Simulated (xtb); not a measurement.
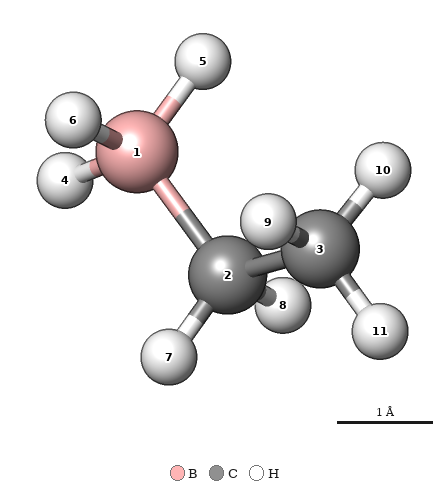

The structure as given in the input (ball-and-stick view, seen at a tilt; atoms are numbered from 1 in the order of the input). Bond lengths as drawn: B–C 1.65 Å, B–H 1.23 Å, C–C 1.52 Å and C–H 1.09 to 1.10 Å.

## Run report: C₂H₈B (charge −1), geometry relaxation (part 1 of 3)

- system: C₂H₈B, charge −1, SMILES [BH3-]CC
- method: GFN1-xTB (xtb 6.7.1)

The geometry comes from this level: GFN2-xTB.

The input (mol.xyz)
```
11

B     -0.82503     1.02614    -0.36689
C     -0.35937    -0.52612    -0.03655
C      1.09751    -0.64466     0.39689
H     -2.00682     1.03805    -0.70291
H     -0.14859     1.48834    -1.28175
H     -0.68895     1.73310     0.62814
H     -0.98670    -0.95629     0.75755
H     -0.50536    -1.16843    -0.91700
H      1.27090    -0.04545     1.29122
H      1.75299    -0.26459    -0.38731
H      1.39940    -1.68010     0.61861
```

Machine: 1 thread of AMD EPYC (Zen 5), 16 GiB of memory available, shared host.

Launched with:
```bash
xtb mol.xyz --chrg -1 --gfn 1 --opt vtight > mol.out 2> xtb.err
```

Output
```
* xtb version 6.7.1
   ID    Z sym.   atoms
    1    5 B      1
    2    6 C      2, 3
    3    1 H      4-11

           -------------------------------------------------
          |                Calculation Setup                |
           -------------------------------------------------

          program call               : xtb mol.xyz --chrg -1 --gfn 1 --opt vtight
          coordinate file            : mol.xyz
          omp threads                :                     1

           -------------------------------------------------
          |                 G F N 1 - x T B                 |
           -------------------------------------------------

      * Hamiltonian:
        H0-scaling (s, p, d)           1.850000    2.250000    2.000000
        zeta-weighting                 0.000000
      * Dispersion:
        s8                             2.400000
        a1                             0.630000
        a2                             5.000000
        s9                             0.000000
      * Repulsion:
        kExp                           1.500000
        rExp                           1.000000
      * Coulomb:
        alpha                          2.000000
        third order                    atomic
        anisotropic                    false
      * Halogen bond correction:
        rad-scale                      1.300000
        damping                        0.440000

          ...................................................
          :                      SETUP                      :
          :.................................................:
          :  # basis functions                  28          :
          :  # atomic orbitals                  28          :
          :  # shells                           22          :
          :  # electrons                        20          :
          :  # halogen bonds                     0          :
          :  max. iterations                   250          :
          :  Hamiltonian                  GFN1-xTB          :
          :  restarted?                      false          :
          :  GBSA solvation                  false          :
          :  PC potential                    false          :
          :  electronic temp.          300.0000000     K    :
          :  accuracy                    1.0000000          :
          :  -> integral cutoff          0.2500000E+02      :
          :  -> integral neglect         0.1000000E-07      :
          :  -> SCF convergence          0.1000000E-05 Eh   :
          :  -> wf. convergence          0.2000000E-04 e    :
          :  Broyden damping             0.4000000          :
          :  net charge                         -1          :
          :  unpaired electrons                  0          :
          ...................................................

 iter      E             dE          RMSdq      gap      omega  full diag
   1    -10.2192349 -0.102192E+02  0.832E+00    7.71       0.0  T
   2    -10.2512070 -0.319721E-01  0.502E+00    7.25       1.0  T
   3    -10.2525906 -0.138367E-02  0.704E-01    6.09       1.0  T
   4    -10.2540603 -0.146968E-02  0.979E-02    6.39       1.0  T
   5    -10.2540713 -0.110382E-04  0.527E-02    6.41       1.0  T
   6    -10.2540724 -0.102001E-05  0.420E-03    6.44       7.2  T
   7    -10.2540725 -0.159852E-06  0.149E-03    6.44      20.2  T
   8    -10.2540725 -0.383045E-08  0.372E-04    6.44      81.1  T
   9    -10.2540725 -0.319767E-09  0.909E-05    6.44     331.9  T
  10    -10.2540725 -0.163478E-10  0.134E-05    6.44    2258.1  T

   *** convergence criteria satisfied after 10 iterations ***

         #    Occupation            Energy/Eh            Energy/eV
      -------------------------------------------------------------
         1        2.0000           -0.4430827             -12.0569
       ...           ...                  ...                  ...
         4        2.0000           -0.3415670              -9.2945
         5        2.0000           -0.3013653              -8.2006
         6        2.0000           -0.2820431              -7.6748
         7        2.0000           -0.2720906              -7.4040
         8        2.0000           -0.1972578              -5.3677
         9        2.0000           -0.1838292              -5.0022
        10        2.0000           -0.1824588              -4.9650 (HOMO)
        11                          0.0540395               1.4705 (LUMO)
        12                          0.1007962               2.7428
        13                          0.1155701               3.1448
        14                          0.1220241               3.3204
        15                          0.1587440               4.3196
       ...                                ...                  ...
        28                          0.6473242              17.6146
      -------------------------------------------------------------
                  HL-Gap            0.2364982 Eh            6.4354 eV
             Fermi-level           -0.0642097 Eh           -1.7472 eV

 SCC (total)                   0 d,  0 h,  0 min,  0.005 sec
 SCC setup                      ...        0 min,  0.000 sec (  1.554%)
 Dispersion                     ...        0 min,  0.000 sec (  0.804%)
 classical contributions        ...        0 min,  0.000 sec (  0.365%)
 integral evaluation            ...        0 min,  0.001 sec ( 21.878%)
 iterations                     ...        0 min,  0.002 sec ( 30.488%)
 molecular gradient             ...        0 min,  0.002 sec ( 42.553%)
 printout                       ...        0 min,  0.000 sec (  2.124%)

         :::::::::::::::::::::::::::::::::::::::::::::::::::::
         ::                     SUMMARY                     ::
         :::::::::::::::::::::::::::::::::::::::::::::::::::::
         :: total energy             -10.129278323416 Eh    ::
         :: gradient norm              0.010356968575 Eh/a0 ::
         :: HOMO-LUMO gap              6.435444363060 eV    ::
         ::.................................................::
         :: SCC energy               -10.254072524366 Eh    ::
         :: -> electrostatic           0.123462464344 Eh    ::
         :: repulsion energy           0.127368743185 Eh    ::
         :: dispersion energy         -0.002574542235 Eh    ::
         :: halogen bond corr.         0.000000000000 Eh    ::
         :: add. restraining           0.000000000000 Eh    ::
         :: total charge              -1.000000000000 e     ::
         :::::::::::::::::::::::::::::::::::::::::::::::::::::

      -----------------------------------------------------------
     |                   =====================                   |
     |                        A N C O P T                        |
     |                   =====================                   |
     |               Approximate Normal Coordinate               |
     |                Rational Function Optimizer                |
      -----------------------------------------------------------
      -----------------------------------------------------------
     |                   =====================                   |
     |                        A N C O P T                        |
     |                   =====================                   |
     |               Approximate Normal Coordinate               |
     |                Rational Function Optimizer                |
      -----------------------------------------------------------

          ...................................................
          :                      SETUP                      :
          :.................................................:
          :   optimization level         verytight          :
          :   max. optcycles                   220          :
          :   ANC micro-cycles                  20          :
          :   degrees of freedom                27          :
          :.................................................:
          :   RF solver                   davidson          :
          :   write xtbopt.log                true          :
          :   linear?                        false          :
          :   energy convergence         0.1000000E-06 Eh   :
          :   grad. convergence          0.2000000E-03 Eh/α :
          :   maxmium RF displ.          1.0000000          :
          :   Hlow (freq-cutoff)         0.1000000E-01      :
          :   Hmax (freq-cutoff)         5.0000000          :
          :   S6 in model hess.         20.0000000          :
          ...................................................

generating ANC from exact Hessian ...
Using Lindh-Hessian (1995)
 Shifting diagonal of input Hessian by    7.0655711687851964E-003
 Lowest  eigenvalues of input Hessian
    0.000000    0.000000    0.000000    0.000000    0.000000    0.000000
    0.010000    0.013421    0.014375    0.023912    0.025855    0.032267
    0.041014    0.048108    0.049058    0.054284    0.057351    0.074892
 Highest eigenvalues
    0.680066    0.912815    1.007425    1.098186    1.127116    1.189580

........................................................................
.............................. CYCLE    1 ..............................
........................................................................

 iter      E             dE          RMSdq      gap      omega  full diag
   1    -10.2540725 -0.102541E+02  0.348E-06    6.44       0.0  T
   2    -10.2540725 -0.532907E-13  0.124E-06    6.44   24260.8  T
   3    -10.2540725  0.888178E-14  0.378E-07    6.44   79866.7  T
     SCC iter.                  ...        0 min,  0.001 sec
     gradient                   ...        0 min,  0.002 sec
 * total energy  :   -10.1292783 Eh     change       -0.8704149E-13 Eh
   gradient norm :     0.0103570 Eh/α   predicted     0.0000000E+00 (-100.00%)
   displ. norm   :     0.0667783 α      lambda       -0.3623014E-03
   maximum displ.:     0.0410844 α      in ANC's #6, #5, #12, ...

........................................................................
.............................. CYCLE    2 ..............................
........................................................................

 iter      E             dE          RMSdq      gap      omega  full diag
   1    -10.2522542 -0.102523E+02  0.162E-02    6.46       0.0  T
   2    -10.2522545 -0.316063E-06  0.930E-03    6.46       3.2  T
   3    -10.2522546 -0.583804E-07  0.119E-03    6.47      25.3  T
   4    -10.2522546 -0.482836E-08  0.311E-04    6.47      96.9  T
   5    -10.2522546 -0.342952E-09  0.131E-05    6.47    2309.9  T
   6    -10.2522546 -0.827782E-12  0.412E-06    6.47    7315.6  T
     SCC iter.                  ...        0 min,  0.001 sec
     gradient                   ...        0 min,  0.002 sec
 * total energy  :   -10.1294217 Eh     change       -0.1433902E-03 Eh
   gradient norm :     0.0038004 Eh/α   predicted    -0.1819587E-03 (  26.90%)
   displ. norm   :     0.0420314 α      lambda       -0.8762033E-04
   maximum displ.:     0.0360186 α      in ANC's #5, #6, #2, ...

........................................................................
.............................. CYCLE    3 ..............................
........................................................................

 iter      E             dE          RMSdq      gap      omega  full diag
   1    -10.2517646 -0.102518E+02  0.813E-03    6.45       0.0  T
   2    -10.2517647 -0.557839E-07  0.437E-03    6.45       6.9  T
   3    -10.2517647 -0.731856E-08  0.661E-04    6.45      45.6  T
   4    -10.2517647 -0.698609E-09  0.116E-04    6.45     259.3  T
   5    -10.2517647 -0.469704E-10  0.235E-05    6.45    1284.7  T
     SCC iter.                  ...        0 min,  0.000 sec
     gradient                   ...        0 min,  0.002 sec
 * total energy  :   -10.1294589 Eh     change       -0.3717827E-04 Eh
   gradient norm :     0.0013328 Eh/α   predicted    -0.4388859E-04 (  18.05%)
   displ. norm   :     0.0186748 α      lambda       -0.7729595E-05
   maximum displ.:     0.0138705 α      in ANC's #2, #5, #12, ...

........................................................................
.............................. CYCLE    4 ..............................
........................................................................

 iter      E             dE          RMSdq      gap      omega  full diag
   1    -10.2520933 -0.102521E+02  0.396E-03    6.45       0.0  T
   2    -10.2520933 -0.391033E-07  0.151E-03    6.45      19.9  T
   3    -10.2520933 -0.260505E-08  0.461E-04    6.46      65.4  T
   4    -10.2520933 -0.444693E-10  0.253E-05    6.46    1190.6  T
   5    -10.2520933 -0.371614E-11  0.493E-06    6.46    6114.6  T
     SCC iter.                  ...        0 min,  0.000 sec
     gradient                   ...        0 min,  0.002 sec
 * total energy  :   -10.1294618 Eh     change       -0.2938750E-05 Eh
   gradient norm :     0.0005881 Eh/α   predicted    -0.3866480E-05 (  31.57%)
   displ. norm   :     0.0073444 α      lambda       -0.2126270E-05
   maximum displ.:     0.0049350 α      in ANC's #9, #6, #10, ...

........................................................................
.............................. CYCLE    5 ..............................
........................................................................

 iter      E             dE          RMSdq      gap      omega  full diag
   1    -10.2520967 -0.102521E+02  0.696E-04    6.45       0.0  T
   2    -10.2520967 -0.163272E-08  0.354E-04    6.45      85.2  T
   3    -10.2520967 -0.268571E-09  0.888E-05    6.45     339.4  T
   4    -10.2520967 -0.645883E-11  0.136E-05    6.45    2220.0  T
     SCC iter.                  ...        0 min,  0.000 sec
     gradient                   ...        0 min,  0.002 sec
 * total energy  :   -10.1294629 Eh     change       -0.1063880E-05 Eh
   gradient norm :     0.0003137 Eh/α   predicted    -0.1064560E-05 (   0.06%)
   displ. norm   :     0.0045058 α      lambda       -0.7801357E-06
   maximum displ.:     0.0021334 α      in ANC's #12, #6, #9, ...

........................................................................
.............................. CYCLE    6 ..............................
........................................................................

 iter      E             dE          RMSdq      gap      omega  full diag
   1    -10.2520387 -0.102520E+02  0.657E-04    6.45       0.0  T
   2    -10.2520387 -0.246712E-08  0.258E-04    6.45     116.7  T
   3    -10.2520387 -0.243398E-09  0.849E-05    6.45     355.1  T
   4    -10.2520387 -0.398792E-11  0.213E-05    6.45    1413.7  T
     SCC iter.                  ...        0 min,  0.000 sec
     gradient                   ...        0 min,  0.002 sec
 * total energy  :   -10.1294630 Eh     change       -0.6223187E-07 Eh
   gradient norm :     0.0003232 Eh/α   predicted    -0.3906655E-06 ( 527.76%)
   displ. norm   :     0.0023865 α      lambda       -0.4196344E-06
   maximum displ.:     0.0015355 α      in ANC's #12, #16, #14, ...

........................................................................
.............................. CYCLE    7 ..............................
........................................................................

 iter      E             dE          RMSdq      gap      omega  full diag
   1    -10.2520572 -0.102521E+02  0.401E-04    6.45       0.0  T
   2    -10.2520572 -0.613310E-09  0.197E-04    6.45     152.9  T
   3    -10.2520572 -0.720490E-10  0.521E-05    6.45     578.3  T
     SCC iter.                  ...        0 min,  0.000 sec
     gradient                   ...        0 min,  0.002 sec
 * total energy  :   -10.1294633 Eh     change       -0.2948694E-06 Eh
   gradient norm :     0.0000454 Eh/α   predicted    -0.2097972E-06 ( -28.85%)
   displ. norm   :     0.0018517 α      lambda       -0.4036701E-07
   maximum displ.:     0.0011083 α      in ANC's #5, #1, #3, ...
```

The xtb run behind this (11 atoms in its input) took 0.07 s of wall time on one thread of AMD EPYC 9R45 (Zen 5). The machine was shared with other jobs, which can slow a run.
